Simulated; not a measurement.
# CH7B2FOSi: molecular dynamics, part 2 of 3

Purpose: to follow the molecule's vibrations and see whether its bonds hold. The start is relaxed first. Runs: 266 steps of 0.5 fs at constant energy, with velocities drawn for 1000 K; 266 steps of 0.5 fs at constant energy, with velocities drawn for 700 K; 266 steps of 1 fs under a Langevin thermostat at 50 K. SMILES of the start: BBO[SiH](C)F.

RKS B3LYP/STO-3G. The steps go on from the part before.

**10. More of the same log: dynamics from the start**

The log, continued (excerpt; [...] marks lines left out):

```text
md step    79: t =    39.50 fs  T =   247.4 K  F+E_penalty+E_count = -14957.77583221 eV  E_kin = 0.351749 eV  conserved = -14957.42408369 eV  (14 SCF iters)
[...]
md step   105: t =    52.50 fs  T =   390.8 K  F+E_penalty+E_count = -14957.98004719 eV  E_kin = 0.555620 eV  conserved = -14957.42442725 eV  (19 SCF iters)
[...]
md step   131: t =    65.50 fs  T =   342.8 K  F+E_penalty+E_count = -14957.91174638 eV  E_kin = 0.487352 eV  conserved = -14957.42439447 eV  (19 SCF iters)
[...]
md step   157: t =    78.50 fs  T =   398.3 K  F+E_penalty+E_count = -14957.99053099 eV  E_kin = 0.566304 eV  conserved = -14957.42422746 eV  (19 SCF iters)
[...]
md step   182: t =    91.00 fs  T =   496.2 K  F+E_penalty+E_count = -14958.12986203 eV  E_kin = 0.705519 eV  conserved = -14957.42434255 eV  (19 SCF iters)
md step   183: t =    91.50 fs  T =   483.8 K  F+E_penalty+E_count = -14958.11195296 eV  E_kin = 0.687856 eV  conserved = -14957.42409649 eV  (19 SCF iters)
```

**11. More of the same log: dynamics from the start**

Output, continued (excerpt; [...] marks lines left out):

```text
md step   184: t =    92.00 fs  T =   467.8 K  F+E_penalty+E_count = -14958.08891167 eV  E_kin = 0.665110 eV  conserved = -14957.42380118 eV  (18 SCF iters)
[...]
md step   204: t =   102.00 fs  T =   372.9 K  F+E_penalty+E_count = -14957.95429474 eV  E_kin = 0.530249 eV  conserved = -14957.42404537 eV  (19 SCF iters)
[...]
Atom 10 at     0.904153     1.505999    -1.660935 Å, force    -0.440167     0.332422    -0.609060 eV/Å
Atom 11 at    -0.955908     1.749052    -1.843355 Å, force     1.763778    -0.152460     0.709199 eV/Å
Atom 12 at     0.061205     2.983970    -1.170971 Å, force     0.577903     2.225056     0.052721 eV/Å
Dipole moment:     0.098866     0.424583    -0.107599 e Å
Checks for a lower state left out: stability, starts, cluster_reference, orbital_swaps, neighbouring_geometries, increment
```

Run time: 5.3 min. Hardware: 1 thread of Intel Xeon 6975P-C (Granite Rapids), shared host; peak memory 0.11 GiB.

**12. What the atoms did**

One step in 14; energies are changes from step 0:

```
time (fs)  T (K)  potential energy change (meV/atom)  total energy change (meV/atom)
      0.0    700                                 0.0                            0.00
      7.0    473                                24.8                            0.06
     14.0    352                                38.2                            0.07
     21.0    420                                30.7                            0.09
     28.0    402                                32.7                            0.12
     35.0    241                                50.4                            0.18
     42.0    191                                55.9                            0.20
     49.0    297                                44.2                            0.18
     56.0    317                                42.1                            0.15
     63.0    298                                44.1                            0.12
     70.0    359                                37.4                            0.09
     77.0    377                                35.5                            0.08
     84.0    494                                22.6                            0.06
     91.0    496                                22.4                            0.08
     98.0    397                                33.2                            0.11
    105.0    352                                38.2                            0.15
    112.0    448                                27.7                            0.14
    119.0    354                                38.0                            0.17
    126.0    225                                52.1                            0.17
    133.0    279                                46.2                            0.17
```

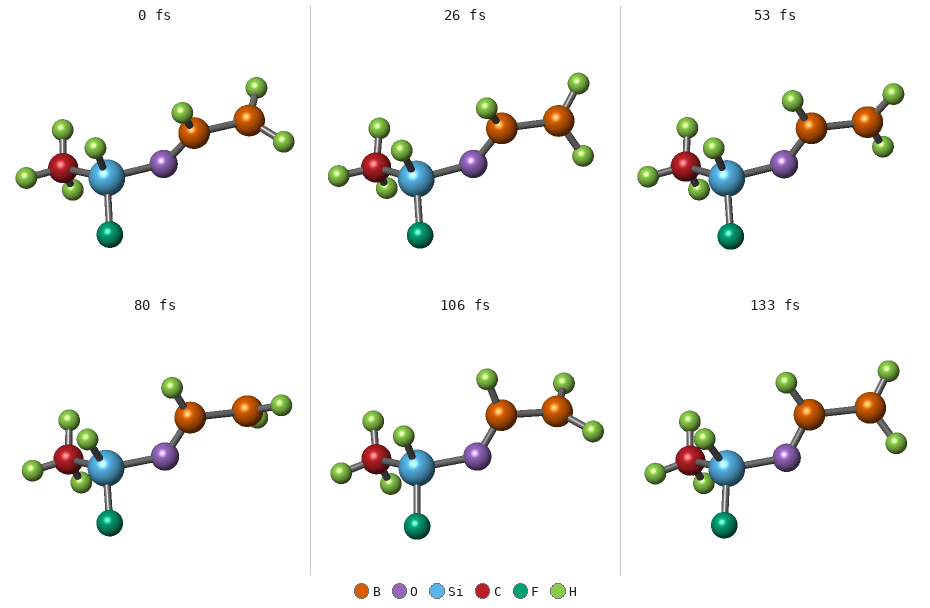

The system at six times, viewed from a free direction. Sticks join atoms within a bonding distance in each frame.

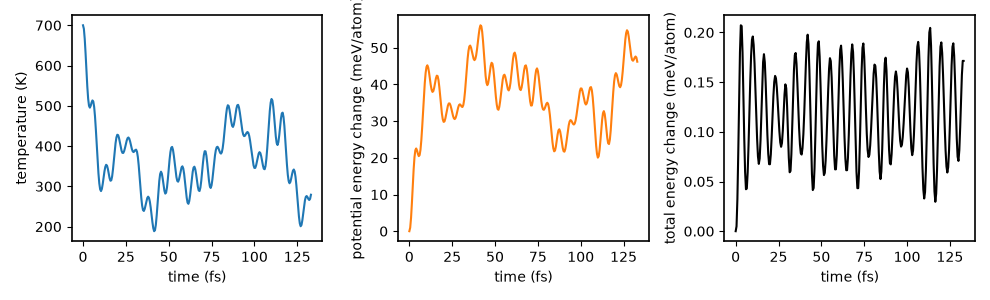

Traces against time; each panel has its own scale.

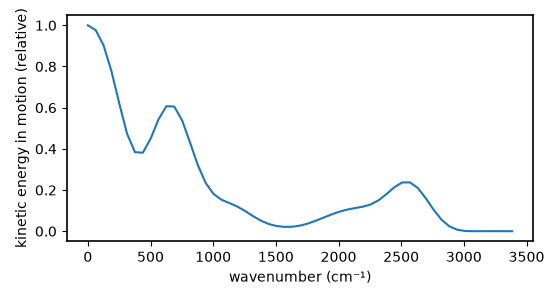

Power spectrum of the mass-weighted velocities; a run of 133 fs resolves no finer than about 500 cm⁻¹.

Maxima of the velocity power spectrum (cm⁻¹, relative height; resolution about 500 cm⁻¹): 630 (61), 2570 (24).

**13. Frames from the trajectory**

Positions (Å) and forces (eV/Å):

```xyz
13
time_fs=16.5 T=315 dE=0.5497
B    -0.263   -2.997    0.332    1.363   -0.004   -0.079
B     0.209   -1.428    0.577    0.492   -0.749    0.397
O    -0.491   -0.408    0.095   -0.227    1.101    0.278
Si   -0.125    1.239    0.460   -0.914    0.900   -1.761
C     0.145    2.020   -1.249   -2.190   -2.011   -0.634
F    -1.429    1.857    1.255    0.299   -0.431   -0.323
H    -1.307   -3.335    0.654   -0.912   -0.608    0.200
H     0.541   -3.798   -0.009   -0.464    0.004   -0.162
H     1.162   -1.257    1.262   -0.032    0.130    0.113
H     1.039    1.679    1.153    0.712   -0.580    0.817
H     1.020    1.626   -1.770    0.077   -0.220   -0.022
H    -0.746    2.006   -1.949    1.061   -0.397    0.866
H     0.311    3.025   -1.053    0.735    2.863    0.308
13
time_fs=33.0 T=325 dE=0.5339
B    -0.276   -3.045    0.335    2.428    0.902   -0.033
B     0.290   -1.409    0.547   -0.481   -0.331    0.560
O    -0.478   -0.377    0.143   -0.043   -0.379   -0.324
Si   -0.143    1.302    0.426   -0.446   -1.335    0.949
C     0.104    2.026   -1.229    1.254    0.637   -0.298
F    -1.414    1.835    1.273   -0.478    0.284   -0.011
H    -1.366   -3.248    0.170   -1.948   -0.415   -0.141
H     0.433   -4.005    0.339   -0.217    0.509    0.027
H     1.264   -1.176    1.199   -0.090   -0.099   -0.269
H     0.968    1.243    1.307    0.956    0.503    0.338
H     0.938    1.462   -1.641    0.510   -0.049   -0.316
H    -0.720    1.787   -1.873   -0.937    0.303   -0.563
H     0.393    3.097   -1.277   -0.509   -0.529    0.079
13
time_fs=50.0 T=342 dE=0.5104
B    -0.282   -2.991    0.297    0.930    0.336    0.820
B     0.288   -1.423    0.589    0.246    0.706   -0.631
O    -0.482   -0.390    0.165   -0.101   -0.293    0.484
Si   -0.125    1.278    0.475   -0.464    0.131   -1.437
C     0.123    2.006   -1.307    0.725    1.707    1.316
F    -1.448    1.839    1.284    0.578   -0.111   -0.397
H    -1.284   -3.202   -0.193   -1.193   -0.150   -0.713
H     0.302   -3.936    0.643    0.281   -0.284    0.066
H     1.370   -1.168    1.035   -0.414   -0.228    0.107
H     1.056    1.283    1.278    0.493    0.358    0.433
H     0.975    1.493   -1.792   -0.364    0.174    0.074
H    -0.778    1.847   -1.867   -0.804   -0.589   -0.732
H     0.285    3.140   -1.391    0.086   -1.756    0.610
13
time_fs=66.5 T=314 dE=0.5500
B    -0.303   -2.964    0.292    0.376    1.156   -0.825
B     0.302   -1.412    0.536    0.093   -0.320    0.631
O    -0.519   -0.392    0.231    0.576    0.098    0.349
Si   -0.093    1.258    0.462   -1.526    0.501   -0.335
C     0.080    1.958   -1.254   -1.060   -1.064   -1.728
F    -1.424    1.834    1.249    0.372   -0.133   -0.331
H    -1.077   -3.140   -0.564   -0.236   -0.411    0.002
H     0.156   -3.827    0.878    0.007   -1.153    0.614
H     1.376   -1.232    1.043   -0.359    0.141   -0.419
H     1.035    1.700    1.218    0.717   -0.451    0.457
H     0.943    1.576   -1.841   -0.327   -0.050    0.572
H    -0.839    1.815   -1.929    1.359    0.342    1.296
H     0.260    3.002   -1.104    0.008    1.344   -0.281
13
time_fs=83.0 T=457 dE=0.3471
B    -0.264   -2.996    0.245   -0.790    1.365   -1.265
B     0.301   -1.416    0.543    1.228   -0.976   -0.109
O    -0.500   -0.386    0.342   -0.767    0.623   -0.422
Si   -0.105    1.280    0.443    0.525   -0.952    0.629
C     0.037    1.995   -1.226   -0.821   -1.264   -1.511
F    -1.390    1.834    1.197   -1.267    0.810    0.934
H    -0.783   -3.329   -0.782    0.641    0.288    0.270
H    -0.360   -3.794    1.038    0.162   -1.107    1.311
H     1.433   -1.187    0.879   -0.271   -0.355   -0.098
H     1.102    1.469    1.212    0.213    0.012    0.140
H     0.904    1.511   -1.700   -0.129    0.318   -0.330
H    -0.884    1.774   -1.842    1.102    0.334    0.561
H     0.192    3.057   -1.185    0.172    0.906   -0.113
13
time_fs=100.0 T=346 dE=0.5058
B    -0.302   -2.996    0.247    1.394    0.631   -1.157
B     0.334   -1.467    0.487   -0.058   -0.227    0.069
O    -0.501   -0.417    0.418    0.031    0.416   -0.322
Si   -0.086    1.260    0.482   -1.061    0.521   -0.716
C     0.034    2.020   -1.320    1.458    2.007    2.192
F    -1.453    1.912    1.228    1.650   -0.537   -0.544
H    -0.078   -3.445   -0.848   -0.563   -0.136    0.784
H    -0.774   -3.623    1.088   -0.488   -0.657    0.313
H     1.527   -1.390    0.671   -0.615    0.272   -0.049
H     1.174    1.238    1.218   -0.164    0.612    0.089
H     0.881    1.635   -1.883    0.218   -0.375   -0.132
H    -0.857    1.835   -1.840   -1.925   -0.906   -1.236
H     0.118    3.162   -1.373    0.124   -1.622    0.710
13
time_fs=116.5 T=483 dE=0.3089
B    -0.242   -3.028    0.232   -0.763   -0.626   -0.242
B     0.308   -1.482    0.416    0.752    1.038    0.275
O    -0.508   -0.406    0.441    0.065   -0.402   -0.228
Si   -0.124    1.266    0.468    1.339   -0.226   -0.080
C     0.003    1.974   -1.265    0.170   -0.243    0.263
F    -1.365    1.946    1.218   -1.129    0.334    0.467
H     0.262   -3.771   -0.530    0.044    0.068   -0.040
H    -1.175   -3.480    0.801    0.287    0.056    0.139
H     1.495   -1.337    0.543   -0.406    0.084    0.062
H     1.051    1.617    1.290   -0.156   -0.466   -0.431
H     0.844    1.633   -1.868    0.542   -0.206    0.240
H    -0.872    1.738   -1.876   -0.408    0.460    0.134
H     0.135    3.051   -1.096   -0.337    0.130   -0.559
13
time_fs=133.0 T=279 dE=0.6007
B    -0.232   -3.101    0.188   -0.989    1.435    1.000
B     0.341   -1.435    0.382    0.043   -0.338   -0.043
O    -0.532   -0.401    0.426   -0.003   -0.678   -0.183
Si   -0.122    1.264    0.464    0.243    0.646    1.691
C    -0.010    1.939   -1.224   -1.563   -2.158   -1.690
F    -1.360    1.993    1.242   -0.054   -0.275    0.116
H     0.421   -3.992   -0.187    0.218   -0.122   -0.281
H    -1.360   -3.376    0.558    1.070    0.163   -0.410
H     1.498   -1.147    0.519   -0.258   -0.448   -0.060
H     1.136    1.621    1.179   -0.607   -0.631   -0.292
H     0.904    1.506   -1.661   -0.440    0.332   -0.609
H    -0.956    1.749   -1.843    1.764   -0.152    0.709
H     0.061    2.984   -1.171    0.578    2.225    0.053
```

On run 2: The temperature starts at 700 K and averages 380 K in the second half, where it ranges from 201 to 517 K; a mean near half the start is what vibrations about a minimum give, since they share energy equally between motion and strain. The total energy strays from its start by at most 0.21 meV/atom, 0.5 % of the mean kinetic energy, which is good for a step of 0.5 fs. The bonds all hold.

**14. Run 3**

266 steps of 1 fs under a Langevin thermostat at 50 K, starting from the last frame of an earlier run, with new velocities.

input.yaml reads:

```yaml
crystal:
  periodic: [false, false, false]
  atoms:
    - { symbol: B, position_ang: [-0.231521, -3.101126, 0.187999] }
    - { symbol: B, position_ang: [0.340566, -1.435346, 0.381896] }
    - { symbol: O, position_ang: [-0.531697, -0.400997, 0.425645] }
    - { symbol: Si, position_ang: [-0.12182, 1.26401, 0.463679] }
    - { symbol: C, position_ang: [-0.010214, 1.939414, -1.224194] }
    - { symbol: F, position_ang: [-1.360433, 1.993159, 1.24234] }
    - { symbol: H, position_ang: [0.420802, -3.992067, -0.186789] }
    - { symbol: H, position_ang: [-1.35964, -3.376418, 0.557591] }
    - { symbol: H, position_ang: [1.497503, -1.146618, 0.518715] }
    - { symbol: H, position_ang: [1.13566, 1.620772, 1.179326] }
    - { symbol: H, position_ang: [0.904153, 1.505999, -1.660935] }
    - { symbol: H, position_ang: [-0.955908, 1.749052, -1.843355] }
    - { symbol: H, position_ang: [0.061205, 2.98397, -1.170971] }
basis:
  gaussian: { orbitals: STO-3G }
hamiltonian:
  xc: b3lyp
md:
  timestep: 1.0
  n_steps: 266
  ensemble: nvt_langevin
  temperature: 50.0
  initial_velocities: maxwell_boltzmann
  seed: 522610
  friction: 1.0
scf:
  lower_state_search: "off"
```

Started as:

```
$ dft run input.yaml --threads 1 --pin off --max-ram 2048MiB --backend cpu --events-out ev --progress --plain --runs-dir out
```

Output (excerpt; [...] marks lines left out):

```text
Warning: RAYON_NUM_THREADS=1 ignored (pool sized by the plan → 1); use --threads N
[...]
[... 1 set-up line as earlier in the session ...]
[...]
590 factors; integrals over basis functions are off by at most 2.6e-5 eV
[...]
mean field -14957.81997949 eV, -549.6897454716 hartree, gradient 8.9e-6 eV, S^2 0.000000; 0 other end points of the search recorded, 0 dependent functions left out
[...]
reference -14957.82019716 eV, -549.6897534711 hartree; 27, 27 occupied and 14, 14 virtual orbitals, 590 factors
[...]
md step    64: t =    64.00 fs  T =    44.5 K  F+E_penalty+E_count = -14958.15658755 eV  E_kin = 0.074778 eV  (14 SCF iters)
[...]
md step    96: t =    96.00 fs  T =    50.5 K  F+E_penalty+E_count = -14958.20328576 eV  E_kin = 0.084924 eV  (20 SCF iters)
[...]
md step   128: t =   128.00 fs  T =    41.6 K  F+E_penalty+E_count = -14958.23230708 eV  E_kin = 0.069976 eV  (13 SCF iters)
md step   129: t =   129.00 fs  T =    42.8 K  F+E_penalty+E_count = -14958.23316151 eV  E_kin = 0.071977 eV  (20 SCF iters)
```

**15. More of the same log: dynamics from the last frame of an earlier run**

The log, continued (excerpt; [...] marks lines left out):

```text
md step   130: t =   130.00 fs  T =    62.5 K  F+E_penalty+E_count = -14958.22967922 eV  E_kin = 0.104985 eV  (13 SCF iters)
[...]
md step   164: t =   164.00 fs  T =    46.1 K  F+E_penalty+E_count = -14958.25604754 eV  E_kin = 0.077487 eV  (13 SCF iters)
[...]
md step   198: t =   198.00 fs  T =    41.2 K  F+E_penalty+E_count = -14958.24023238 eV  E_kin = 0.069296 eV  (14 SCF iters)
[...]
Atom 10 at     0.813616     1.536851    -1.843199 Å, force     0.226496    -0.160966     0.135045 eV/Å
Atom 11 at    -0.929841     1.784973    -1.804728 Å, force     0.456704     0.134929     0.360065 eV/Å
Atom 12 at     0.165984     3.045875    -1.220702 Å, force     0.056553     0.345385     0.059922 eV/Å
Dipole moment:     0.093914     0.529250    -0.101095 e Å
Checks for a lower state left out: stability, starts, cluster_reference, orbital_swaps, neighbouring_geometries, increment
```

Run time: 5.4 min. Hardware: 1 thread of Intel Xeon 6975P-C (Granite Rapids), shared host; peak memory 0.11 GiB.

**16. The trajectory**

One step in 11; energies are changes from step 0:

```
time (fs)  T (K)  potential energy change (meV/atom)
      0.0     46                                 0.0
     11.0     38                               -16.5
     22.0     41                               -22.6
     33.0     36                               -24.3
     44.0     38                               -26.4
     55.0     61                               -27.8
     66.0     33                               -26.8
     77.0     41                               -27.6
     88.0     73                               -28.1
     99.0     70                               -29.0
    110.0     37                               -29.9
    121.0     70                               -27.9
    132.0     64                               -31.6
    143.0     32                               -32.0
    154.0     52                               -31.5
    165.0     31                               -33.7
    176.0     52                               -32.8
    187.0     43                               -32.9
    198.0     41                               -32.3
    209.0     32                               -29.9
    220.0     51                               -31.0
    231.0     48                               -32.2
    242.0     43                               -32.4
    253.0     46                               -34.0
    264.0     43                               -34.8
    266.0     57                               -33.7
```

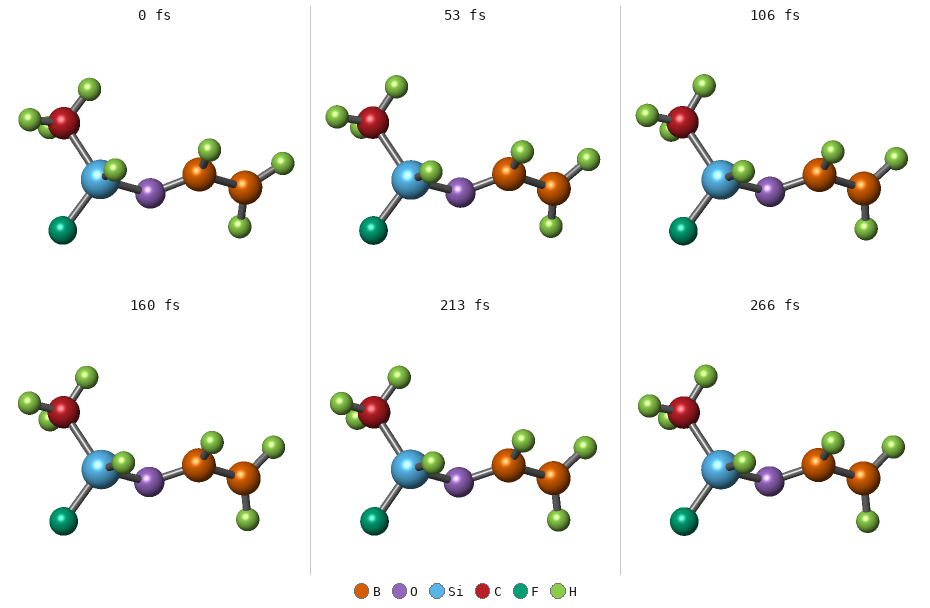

Six frames of the run, seen from a chosen angle. Sticks join atoms within a bonding distance in each frame.

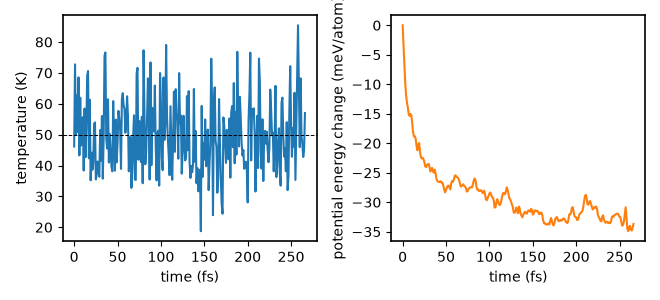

Traces against time; each panel has its own scale. The dashed line is the set temperature.

(Continued in part 3 of 3.)
